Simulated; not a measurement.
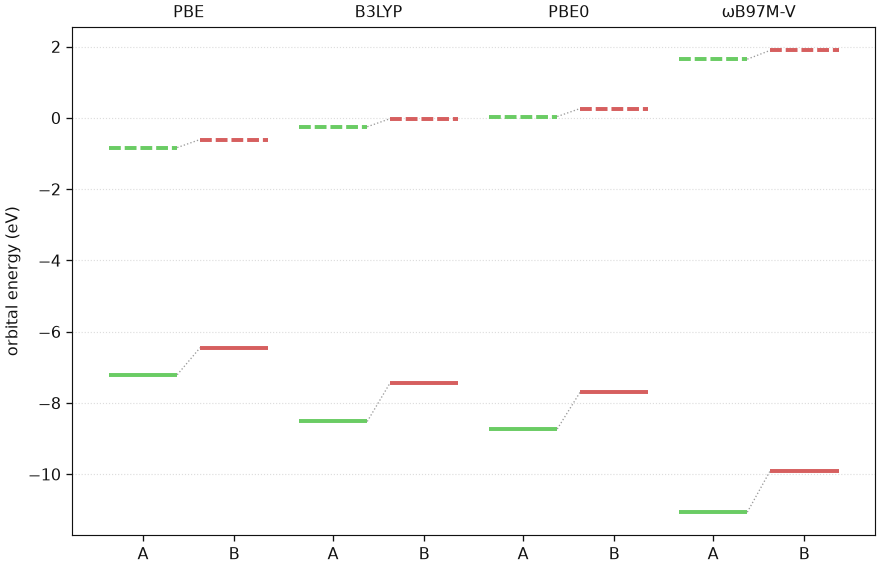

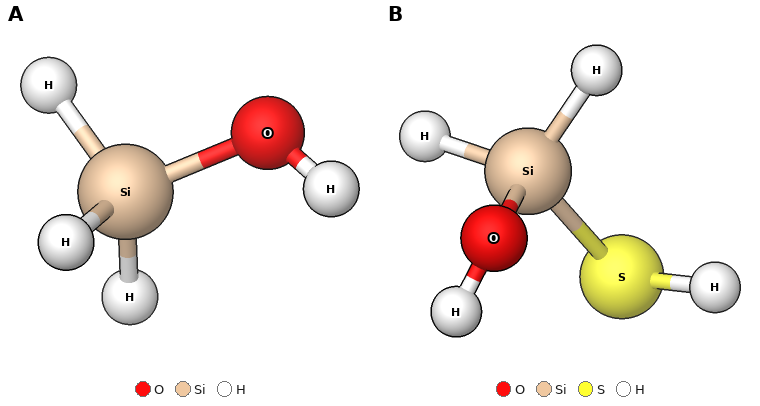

One change: A, SiH₄O (SMILES O[SiH3]), becomes B, SiH₄SO (SMILES O[SiH2]S). H on Si is replaced by SH. HOMO (solid) and LUMO (dashed) computed in def2-TZVPP at PBE0-D4/def2-TZVP geometries, both minima by their frequencies, gas phase. Empty levels above zero depend strongly on the basis.

What does the change do to HOMO and LUMO?

Answer. PBE: the HOMO rises by 0.76 eV, the LUMO rises by 0.23 eV, and the separation goes from 6.38 to 5.84 eV. B3LYP: the HOMO rises by 1.08 eV, the LUMO rises by 0.23 eV, and the separation goes from 8.27 to 7.42 eV. PBE0: the HOMO rises by 1.03 eV, the LUMO rises by 0.22 eV, and the separation goes from 8.77 to 7.96 eV. ωB97M-V: the HOMO rises by 1.16 eV, the LUMO rises by 0.25 eV, and the separation goes from 12.71 to 11.80 eV.

Do the functionals agree on the effect?

Answer. They agree on the direction for both levels; the HOMO shift lies between 0.76 and 1.16 eV and the LUMO shift between 0.22 and 0.25 eV, while the separations themselves differ by up to 6.3 eV between functionals.
